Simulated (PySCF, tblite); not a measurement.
# C₅H₁₃BN₂Si₂: geometry, infrared bands and NMR shifts

What infrared bands and NMR shifts should C₅H₁₃BN₂Si₂ (`[SiH3]N([SiH3])[BH2-][n+]1ccccc1`) show?

Computed with tblite 0.8.0 and PySCF 2.14.0, with density-fitted response routines of our own, on a single molecule in the gas phase. Atoms are numbered from 0 throughout.

## 1. The molecule as given

23 atoms, charge 0, multiplicity 1; geometry from: force field or distance geometry start.

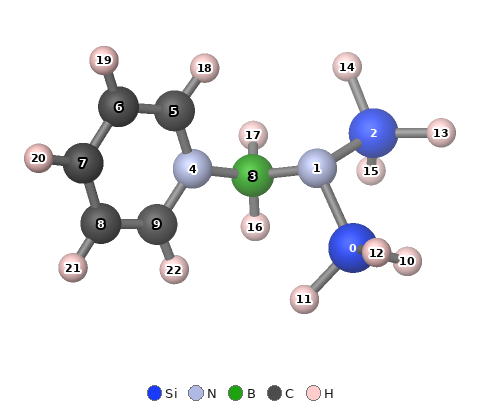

As it starts; silicon blue, nitrogen light blue, boron green, carbon dark grey, hydrogen pink, atoms numbered.

## 2. Optimising the geometry with GFN2-xTB

The job: settings as JSON, then the geometry in Å.

```
{"job": {"kind": "relax", "xc": "GFN2-xTB", "basis": "xTB"}, "charge": 0, "multiplicity": 1}
Si     2.351500    -1.281300     0.730000
N      1.445000     0.298200     0.775200
Si     2.760200     1.543000     0.669500
B      0.600100     0.482000    -0.466400
N     -0.866600     0.137000    -0.287300
C     -1.693300     0.908400     0.441100
C     -3.038200     0.564300     0.564100
C     -3.478300    -0.574000    -0.078600
C     -2.639900    -1.378400    -0.842300
C     -1.313300    -0.983600    -0.929100
H      3.764300    -1.040500     0.408700
H      1.822500    -2.120000    -0.347800
H      2.255300    -2.012800     1.988800
H      3.796200     1.365400     1.677800
H      2.061500     2.852600     0.756700
H      3.395600     1.474700    -0.648000
H      1.140100    -0.143600    -1.330600
H      0.755200     1.620500    -0.801700
H     -1.285400     1.787000     0.932700
H     -3.707100     1.168800     1.161900
H     -4.555700    -0.819600     0.038300
H     -2.983000    -2.264300    -1.354300
H     -0.591400    -1.556900    -1.502700
```

Run with:

```console
$ OMP_NUM_THREADS=1 python probes_run.py task.json out
```

One launch serves the whole session: the jobs run in the order shown.

What it wrote:

```text
step      E/eV     max force
  0    -759.04079    2.992
  1    -759.29935    1.473
  2    -759.41941    0.739
  3    -759.48606    0.812
  4    -759.57900    0.760
  5    -759.61357    0.497
  6    -759.66776    0.709
  7    -759.72680    0.716
  8    -759.78906    0.692
  9    -759.83706    0.507
 10    -759.87908    0.503
 11    -759.92326    0.553
 12    -759.96715    0.601
 13    -759.99838    0.355
 14    -760.01899    0.303
 15    -760.03800    0.333
 16    -760.05903    0.380
 17    -760.07472    0.263
 18    -760.08431    0.190
 19    -760.09226    0.161
 20    -760.09900    0.183
 21    -760.10626    0.193
 22    -760.11318    0.198
 23    -760.11874    0.175
 24    -760.12307    0.145
 25    -760.12676    0.123
 26    -760.13027    0.135
 27    -760.13406    0.154
 28    -760.13835    0.128
 29    -760.14331    0.155
 30    -760.14873    0.154
 31    -760.15409    0.181
 32    -760.15932    0.199
 33    -760.16473    0.204
 34    -760.17061    0.184
 35    -760.17685    0.204
 36    -760.18265    0.180
 37    -760.18762    0.171
 38    -760.19209    0.147
 39    -760.19639    0.167
 40    -760.20112    0.178
 41    -760.20711    0.237
 42    -760.21433    0.250
 43    -760.22208    0.166
 44    -760.23001    0.180
 45    -760.23824    0.199
 46    -760.24776    0.303
 47    -760.25888    0.328
 48    -760.26973    0.237
 49    -760.27787    0.187
 50    -760.28433    0.167
 51    -760.28994    0.195
 52    -760.29637    0.163
 53    -760.30227    0.167
 54    -760.30821    0.161
 55    -760.31318    0.173
 56    -760.31766    0.142
 57    -760.32133    0.159
 58    -760.32429    0.132
 59    -760.32642    0.131
 60    -760.32814    0.102
 61    -760.32958    0.074
 62    -760.33083    0.085
 63    -760.33181    0.089
 64    -760.33297    0.072
 65    -760.33392    0.065
 66    -760.33452    0.041
 67    -760.33487    0.039
 68    -760.33518    0.036
 69    -760.33550    0.047
 70    -760.33582    0.044
 71    -760.33609    0.037
 72    -760.33633    0.033
 73    -760.33650    0.029
 74    -760.33662    0.023
 75    -760.33669    0.018
 76    -760.33676    0.017
 77    -760.33684    0.020
 78    -760.33692    0.020
 79    -760.33698    0.017
 80    -760.33702    0.014
 81    -760.33707    0.015
 82    -760.33713    0.022
 83    -760.33720    0.018
 84    -760.33726    0.015
 85    -760.33732    0.017
 86    -760.33740    0.020
 87    -760.33752    0.027
 88    -760.33770    0.031
 89    -760.33792    0.036
 90    -760.33815    0.036
 91    -760.33846    0.042
 92    -760.33900    0.058
 93    -760.34010    0.084
 94    -760.34201    0.125
 95    -760.34444    0.132
 96    -760.34741    0.089
 97    -760.34424    0.278
 98    -760.35057    0.073
 99    -760.35189    0.065
100    -760.35384    0.200
101    -760.35609    0.046
102    -760.35709    0.045
103    -760.35821    0.090
104    -760.35892    0.061
105    -760.35983    0.053
106    -760.36121    0.067
107    -760.36215    0.089
108    -760.36273    0.075
109    -760.36331    0.048
110    -760.36385    0.057
111    -760.36434    0.062
112    -760.36510    0.076
113    -760.36611    0.064
114    -760.36696    0.070
115    -760.36745    0.060
116    -760.36779    0.057
117    -760.36810    0.032
118    -760.36837    0.028
119    -760.36874    0.035
120    -760.36901    0.045
121    -760.36928    0.037
122    -760.36946    0.026
123    -760.36962    0.029
124    -760.36978    0.042
125    -760.36996    0.031
126    -760.37015    0.030
127    -760.37031    0.022
128    -760.37042    0.023
129    -760.37053    0.025
130    -760.37068    0.024
131    -760.37083    0.024
132    -760.37094    0.024
133    -760.37103    0.020
134    -760.37110    0.018
135    -760.37118    0.016
136    -760.37127    0.018
137    -760.37136    0.021
138    -760.37148    0.026
139    -760.37164    0.025
140    -760.37185    0.028
141    -760.37213    0.036
142    -760.37249    0.040
143    -760.37286    0.040
144    -760.37318    0.034
145    -760.37348    0.032
146    -760.37382    0.034
147    -760.37423    0.037
148    -760.37470    0.042
149    -760.37520    0.044
150    -760.37569    0.055
151    -760.37614    0.059
152    -760.37665    0.050
153    -760.37741    0.062
154    -760.37817    0.066
155    -760.37933    0.063
156    -760.38047    0.070
157    -760.38160    0.067
158    -760.38236    0.061
159    -760.38245    0.101
160    -760.38337    0.056
161    -760.38382    0.042
162    -760.38450    0.041
163    -760.38499    0.058
164    -760.38543    0.045
165    -760.38580    0.035
166    -760.38614    0.035
167    -760.38639    0.041
168    -760.38662    0.032
169    -760.38678    0.034
170    -760.38697    0.028
171    -760.38719    0.031
172    -760.38736    0.038
173    -760.38757    0.034
174    -760.38776    0.026
175    -760.38791    0.022
176    -760.38801    0.025
177    -760.38808    0.019
178    -760.38812    0.014
179    -760.38817    0.015
180    -760.38822    0.016
181    -760.38829    0.022
182    -760.38837    0.024
183    -760.38845    0.023
184    -760.38853    0.019
185    -760.38861    0.019
186    -760.38869    0.020
187    -760.38878    0.022
188    -760.38888    0.021
189    -760.38898    0.024
190    -760.38906    0.022
191    -760.38914    0.019
192    -760.38921    0.018
193    -760.38927    0.014
194    -760.38932    0.017
195    -760.38939    0.022
196    -760.38949    0.023
197    -760.38962    0.027
198    -760.38976    0.026
199    -760.38990    0.027
200    -760.39006    0.030
201    -760.39027    0.030
202    -760.39052    0.029
203    -760.39080    0.035
204    -760.39107    0.043
205    -760.39136    0.046
206    -760.39173    0.045
207    -760.39216    0.049
208    -760.39258    0.039
209    -760.39292    0.038
210    -760.39323    0.042
211    -760.39353    0.035
212    -760.39388    0.047
213    -760.39423    0.040
214    -760.39450    0.079
215    -760.39499    0.070
216    -760.39533    0.050
217    -760.39594    0.036
218    -760.39635    0.040
219    -760.39665    0.044
220    -760.39698    0.027
221    -760.39728    0.045
222    -760.39743    0.063
223    -760.39771    0.037
224    -760.39787    0.044
225    -760.39807    0.016
226    -760.39826    0.024
227    -760.39836    0.025
228    -760.39848    0.025
229    -760.39865    0.021
230    -760.39877    0.020
231    -760.39888    0.018
232    -760.39895    0.020
233    -760.39900    0.015
234    -760.39905    0.018
235    -760.39912    0.016
236    -760.39917    0.015
237    -760.39921    0.013
238    -760.39925    0.009
```

Relaxation path: (not every step is listed)

| step | energy from step 0 (eV) | largest force (eV/Å) |
| --- | --- | --- |
| 0 | 0.0000 | 2.9921 |
| 1 | -0.2586 | 1.4733 |
| 2 | -0.3786 | 0.7386 |
| 3 | -0.4453 | 0.8115 |
| 4 | -0.5382 | 0.7604 |
| 5 | -0.5728 | 0.4967 |
| 6 | -0.6270 | 0.7089 |
| 7 | -0.6860 | 0.7159 |
| 8 | -0.7483 | 0.6916 |
| 30 | -1.1079 | 0.1542 |
| 52 | -1.2556 | 0.1629 |
| 74 | -1.2958 | 0.0230 |
| 96 | -1.3066 | 0.0888 |
| 118 | -1.3276 | 0.0278 |
| 140 | -1.3311 | 0.0284 |
| 162 | -1.3437 | 0.0413 |
| 184 | -1.3477 | 0.0188 |
| 206 | -1.3509 | 0.0453 |
| 228 | -1.3577 | 0.0247 |
| 233 | -1.3582 | 0.0149 |
| 234 | -1.3583 | 0.0175 |
| 235 | -1.3583 | 0.0159 |
| 236 | -1.3584 | 0.0148 |
| 237 | -1.3584 | 0.0130 |
| 238 | -1.3585 | 0.0094 |

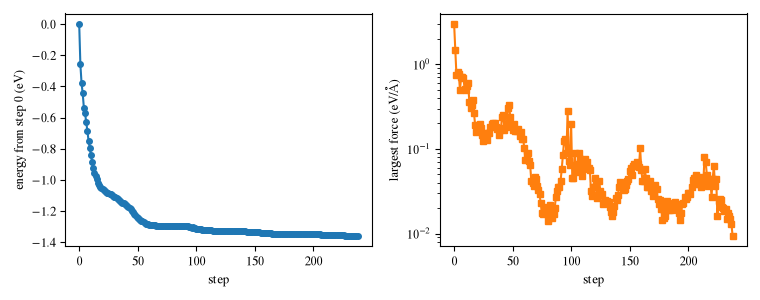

Energy and largest force along the relaxation.

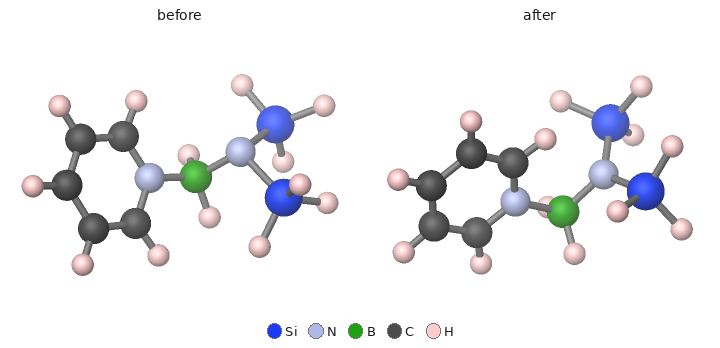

The geometry before (left) and after (right).

Distances of close pairs at the start and the end, largest changes first:

| bond | before (Å) | after (Å) | change (Å) |
| --- | --- | --- | --- |
| Si0–N1 | 1.822 | 1.725 | -0.096 |
| N1–Si2 | 1.814 | 1.725 | -0.089 |
| B3–N4 | 1.517 | 1.592 | +0.074 |
| N4–C9 | 1.366 | 1.331 | -0.036 |
| C7–H20 | 1.111 | 1.079 | -0.032 |
| N4–C5 | 1.345 | 1.327 | -0.018 |
| Si2–H14 | 1.487 | 1.475 | -0.012 |
| Si0–H11 | 1.465 | 1.476 | +0.012 |

The final coordinates are the input of the step that follows.

## 3. Harmonic vibrations with GFN2-xTB

The job: settings as JSON, then the geometry in Å.

```
{"job": {"kind": "ir", "xc": "GFN2-xTB", "basis": "xTB"}, "charge": 0, "multiplicity": 1}
Si     2.367635    -1.123322     1.107876
N      1.727914     0.247351     0.277705
Si     2.179549     1.878974     0.608165
B      0.907325    -0.017713    -0.975131
N     -0.627536    -0.160116    -0.578163
C     -1.052981     0.058938     0.659195
C     -2.387146    -0.052245     1.010379
C     -3.311554    -0.406552     0.041735
C     -2.854981    -0.630598    -1.251700
C     -1.508535    -0.497175    -1.516787
H      3.489987    -1.759995     0.405125
H      1.287150    -2.117073     1.265455
H      2.795099    -0.682119     2.438957
H      2.630752     1.947043     2.001710
H      0.984462     2.729871     0.457771
H      3.234187     2.382949    -0.281714
H      1.180780    -1.055092    -1.501449
H      0.925602     0.895361    -1.746802
H     -0.285572     0.327985     1.369806
H     -2.690936     0.135400     2.027963
H     -4.359100    -0.506501     0.281018
H     -3.534906    -0.907246    -2.041809
H     -1.101947    -0.661141    -2.503353
```

What it wrote:

```text
mode    cm-1     km/mol
  1      16.7      0.98
  2      51.3      0.08
  3      80.9      0.88
  4      96.9      0.27
  5     102.9      1.39
  6     137.5      0.78
  7     199.4      0.16
  8     248.2      5.38
  9     270.4      2.83
 10     329.5      0.43
 11     358.8      0.05
 12     405.1      0.26
 13     507.9      1.40
 14     555.5      0.28
 15     579.0     23.82
 16     582.3     90.58
 17     591.9     77.72
 18     613.8      2.99
 19     654.9     22.51
 20     657.1      3.76
 21     670.0      3.57
 22     733.8      8.03
 23     772.0      1.48
 24     788.6     47.16
 25     789.6    371.34
 26     809.4    311.08
 27     812.2    661.42
 28     828.8    103.23
 29     841.5    283.47
 30     894.4      1.16
 31     919.4      1.48
 32     929.6      4.17
 33     931.3      0.12
 34     972.9    119.84
 35     986.0    259.59
 36    1001.1    139.56
 37    1055.4     15.94
 38    1090.0      7.66
 39    1097.9    291.81
 40    1101.3      3.56
 41    1117.5    124.75
 42    1162.4      0.29
 43    1188.4      3.22
 44    1221.3     93.94
 45    1261.9      1.50
 46    1312.2      1.47
 47    1420.5     10.03
 48    1435.7     13.37
 49    1564.6     11.30
 50    1583.7      8.96
 51    2121.0    331.98
 52    2137.3    475.81
 53    2178.3    191.68
 54    2191.2    515.80
 55    2205.7     10.05
 56    2225.9    636.82
 57    2382.2    225.11
 58    2408.8    216.67
 59    3088.3      3.72
 60    3093.9      1.57
 61    3097.6      2.36
 62    3108.2     17.31
 63    3111.1     12.06
```

The strongest bands and the atoms that carry them (share of the mass-weighted mode):

| cm⁻¹ | km/mol | atoms |
| --- | --- | --- |
| 790 | 371.3 | H13 31 %, H12 26 %, H15 15 %, H10 10 % |
| 809 | 311.1 | H14 33 %, H15 24 %, H11 19 %, H10 10 % |
| 812 | 661.4 | H11 26 %, H10 21 % |
| 1098 | 291.8 | N1 58 %, H16 14 %, H17 12 % |
| 2121 | 332.0 | H11 89 % |
| 2137 | 475.8 | H14 89 % |
| 2191 | 515.8 | H15 50 %, H10 42 % |
| 2226 | 636.8 | H12 54 %, H13 41 % |

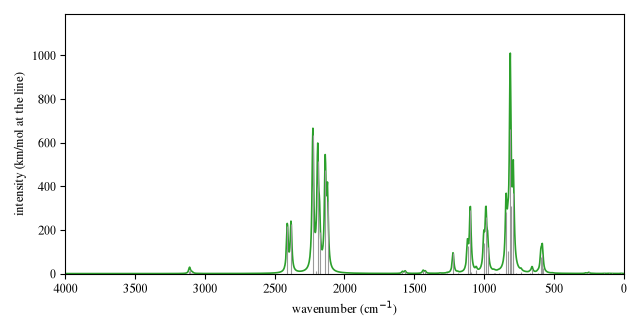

The infrared spectrum from these modes, unscaled. Lines are broadened to a width of 14 cm⁻¹ (Lorentzian).

## 4. Nuclear shieldings: PBE0/pcSseg-1

Settings changed since step 3:

```diff
@@ -1,2 +1,2 @@
-{"job": {"kind": "ir", "xc": "GFN2-xTB", "basis": "xTB"}, "charge": 0, "multiplicity": 1}
+{"job": {"kind": "nmr", "xc": "PBE0", "basis": "pcSseg-1"}, "charge": 0, "multiplicity": 1}
 Si     2.367635    -1.123322     1.107876
```

Method: GIAO PBE0/pcSseg-1 NMR shielding, non-relativistic, gas phase.

What it wrote:

```text
coarse grid: 19952 points
cycle   1  E = -910.9126493529  dE =  1.416e+00  |g| = 5.593e-01  |ddm| = 4.421e+00
cycle   2  E = -910.8152942898  dE =  9.736e-02  |g| = 8.573e-01  |ddm| = 1.627e+00
cycle   3  E = -910.9897062062  dE = -1.744e-01  |g| = 9.812e-02  |ddm| = 1.087e+00
cycle   4  E = -910.9915436016  dE = -1.837e-03  |g| = 3.599e-02  |ddm| = 1.125e-01
cycle   5  E = -910.9918204894  dE = -2.769e-04  |g| = 1.408e-02  |ddm| = 4.155e-02
cycle   6  E = -910.9918670578  dE = -4.657e-05  |g| = 5.225e-03  |ddm| = 1.757e-02
cycle   7  E = -910.9918739848  dE = -6.927e-06  |g| = 1.062e-03  |ddm| = 5.482e-03
final grid: 182920 points
cycle   8  E = -911.0426413915  dE = -5.539e-05  |g| = 8.341e-03  |ddm| = 4.744e-02
cycle   9  E = -911.0426274497  dE =  1.394e-05  |g| = 1.167e-02  |ddm| = 2.001e-02
cycle  10  E = -911.0426583187  dE = -3.087e-05  |g| = 1.997e-03  |ddm| = 1.167e-02
cycle  11  E = -911.0426592512  dE = -9.325e-07  |g| = 4.320e-04  |ddm| = 2.068e-03
cycle  12  E = -911.0426592911  dE = -3.989e-08  |g| = 1.856e-04  |ddm| = 5.037e-04
cycle  13  E = -911.0426592992  dE = -8.149e-09  |g| = 4.575e-05  |ddm| = 1.976e-04
cycle  14  E = -911.0426592996  dE = -4.304e-10  |g| = 1.485e-05  |ddm| = 5.840e-05
converged SCF energy = -911.0426592996

GIAO shielding tensors (ppm)
atom      isotropic    diamagn.    paramagn.     s11        s22        s33       span
  0 Si     402.004     880.568    -478.564    353.718    370.481    481.812    128.095
  1 N      270.544     327.582     -57.038    229.278    288.516    293.838     64.561
  2 Si     400.029     880.360    -480.331    351.911    366.729    481.449    129.538
  3 B      111.755     191.346     -79.591     94.715    113.382    127.169     32.454
  4 N      -16.565     333.097    -349.662   -162.343   -142.726    255.373    417.716
  5 C       35.537     254.773    -219.236    -66.602      6.507    166.706    233.308
  6 C       54.920     257.415    -202.495    -57.387     43.930    178.217    235.604
  7 C       41.441     254.013    -212.572    -72.503     14.843    181.982    254.485
  8 C       56.304     258.021    -201.717    -54.156     44.699    178.371    232.527
  9 C       35.199     249.390    -214.191    -64.023     17.764    151.854    215.877
 10 H       26.861      28.996      -2.135     23.100     24.376     33.109     10.009
 11 H       27.305      31.035      -3.729     23.086     26.946     31.884      8.798
 12 H       26.842      30.193      -3.352     23.516     25.041     31.969      8.453
 13 H       26.764      30.038      -3.275     23.468     24.953     31.869      8.402
 14 H       27.127      30.772      -3.645     23.028     26.414     31.940      8.912
 15 H       26.810      28.788      -1.978     22.926     24.445     33.058     10.132
 16 H       28.106      33.486      -5.380     23.100     29.278     31.941      8.842
 17 H       28.050      33.210      -5.160     23.116     29.591     31.444      8.328
 18 H       22.375      35.305     -12.930     16.704     19.543     30.879     14.175
 19 H       23.865      31.283      -7.418     20.443     23.727     27.424      6.981
 20 H       23.569      28.638      -5.069     20.529     23.674     26.504      5.975
 21 H       23.983      29.031      -5.048     20.737     24.444     26.766      6.029
 22 H       22.918      31.568      -8.650     18.011     22.164     28.578     10.567
```

Wall time 2.2 min (1 thread of Arm Neoverse N1, shared host); peak memory 1.2 GiB.

Shifts follow as δ = σ(reference) − σ, with reference shieldings (ppm) from runs at the same level and on the same kind of geometry: ¹H TMS 31.72, ¹³C TMS 186.9, ²⁹Si TMS 349.2, ¹⁵N NH3 267.7, ¹¹B BF3·OEt2 100.1. The references are single molecules in the gas phase, so shifts against H2O, NH3, PH3, H3PO4 or CFCl3 are not on the usual liquid scales and can be off by tens of ppm. Atoms listed in one row are averaged.

| atoms | environment | σ (ppm) | δ (ppm) | δ scaled to CDCl3 |
| --- | --- | --- | --- | --- |
| C5, C9 | aromatic CH next to a ring nitrogen | 35.4 | 151.6 | 146.0 |
| C7 | aromatic CH | 41.4 | 145.5 | 140.1 |
| C6, C8 | aromatic CH | 55.6 | 131.3 | 126.2 |
| H18, H22 | hydrogen on an aromatic CH next to a ring nitrogen | 22.65 | 9.07 | 8.66 |
| H20 | hydrogen on an aromatic CH | 23.57 | 8.15 | 7.79 |
| H19, H21 | hydrogen on an aromatic CH | 23.92 | 7.79 | 7.45 |
| H10, H11, H12, H13, H14, H15 | hydrogen on a silicon bonded to N | 26.95 | 4.77 | – |
| H16, H17 | hydrogen on a boron bonded to 2 N | 28.08 | 3.64 | – |
| Si0, Si2 | silicon bonded to N, 3 H | 401.0 | -51.9 | – |
| N4 | donor nitrogen of a Lewis adduct | -16.6 | 284.3 | – |
| N1 | nitrogen bonded to B, 2 Si | 270.5 | -2.8 | – |
| B3 | boron bonded to 2 N, 2 H | 111.8 | -11.7 | – |

The scaled column applies a straight-line fit of computed shieldings to shifts measured in CDCl3 (root-mean-square error 0.16 ppm for H, 1.9 ppm for C).

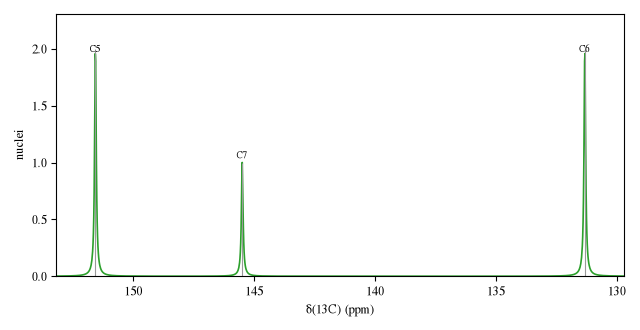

¹³C lines at the computed shifts, without couplings. Lines are broadened to a width of 0.08 ppm (Lorentzian).

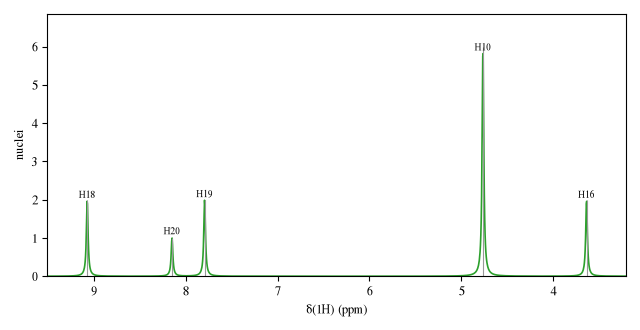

¹H lines at the computed shifts, without couplings. Lines are broadened to a width of 0.02 ppm (Lorentzian).

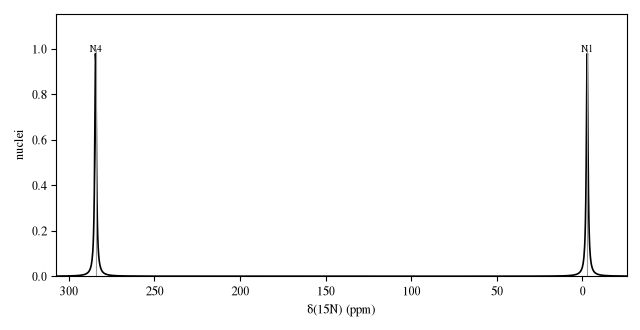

¹⁵N lines at the computed shifts, without couplings. Lines are broadened to a width of 1 ppm (Lorentzian).

The run also stored atomic charges by several schemes (e):

| atoms | Mulliken | IAO | Hirshfeld | ESP fit |
| --- | --- | --- | --- | --- |
| Si0, Si2 | 0.61 | 0.74 | 0.33 | 0.46 |
| N1 | -1.01 | -0.86 | -0.32 | -0.28 |
| B3 | 0.23 | -0.15 | -0.01 | -0.15 |
| N4 | -0.56 | -0.03 | 0.02 | 0.19 |
| C5, C9 | 0.26 | 0.01 | 0.06 | 0.05 |
| C6, C8 | -0.17 | -0.16 | -0.03 | -0.27 |
| C7 | 0.02 | -0.11 | -0.01 | 0.00 |

IAO charges:

Si0 0.74; N1 -0.86; Si2 0.74; B3 -0.15; N4 -0.03; C5 0.01; C6 -0.16; C7 -0.11; C8 -0.16; C9 0.01; H10 -0.15; H11 -0.15; H12 -0.14; H13 -0.14; H14 -0.15; H15 -0.15; H16 -0.02; H17 -0.02; H18 0.18; H19 0.17; H20 0.17; H21 0.17; H22 0.18

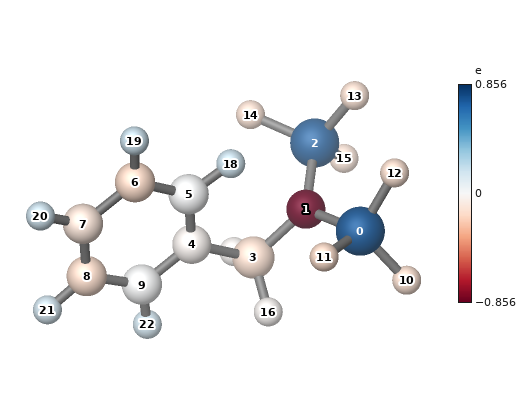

IAO charges, as colours on the atoms.

Mayer bond orders: Si0–N1 0.96, N1–Si2 0.95, N1–B3 0.83, B3–N4 0.52, N4–C5 1.32, C5–C6 1.40, C6–C7 1.43, C7–C8 1.39, C8–C9 1.44, C9–N4 1.32.

Ring of atoms N4, C5, C6, C7, C8, C9: NICS(0) -7.2, NICS(1) -10.7, NICS(1)zz -26.9 ppm (means of both faces).

## 5. Outcome

| quantity | value |
| --- | --- |
| strongest single infrared mode (GFN2-xTB) | 812 cm⁻¹, 661 km/mol |
| zero-point energy (GFN2-xTB) | 102.5 kcal/mol |
| ¹³C shifts against TMS (PBE0/pcSseg-1, means over atoms taken as alike) | 151.6, 145.5, 131.3 ppm |
| ¹H shifts against TMS (PBE0/pcSseg-1, means over atoms taken as alike) | 9.07, 8.15, 7.79, 4.77, 3.64 ppm |
| ²⁹Si shifts against TMS (PBE0/pcSseg-1, means over atoms taken as alike) | -51.9 ppm |
| ¹⁵N shifts against NH3 (PBE0/pcSseg-1) | 284.3, -2.8 ppm |
| ¹¹B shifts against BF3·OEt2 (PBE0/pcSseg-1) | -11.7 ppm |

What this shows: Over 238 steps the energy fell by 1.358 eV; of the close pairs, Si0–N1 changed most, 1.822 to 1.725 Å. No mode is imaginary among the 63: a minimum at this level. GFN2-xTB is a fitted tight-binding method: band positions and strengths are rough. Its intensities can rank the bands wrongly. At PBE0/pcSseg-1: The largest span, 418 ppm, is at N4, where the paramagnetic term is -350 ppm. NICS(1)zz of -27 ppm above the planar ring from N4 marks a diatropic (aromatic) ring current.
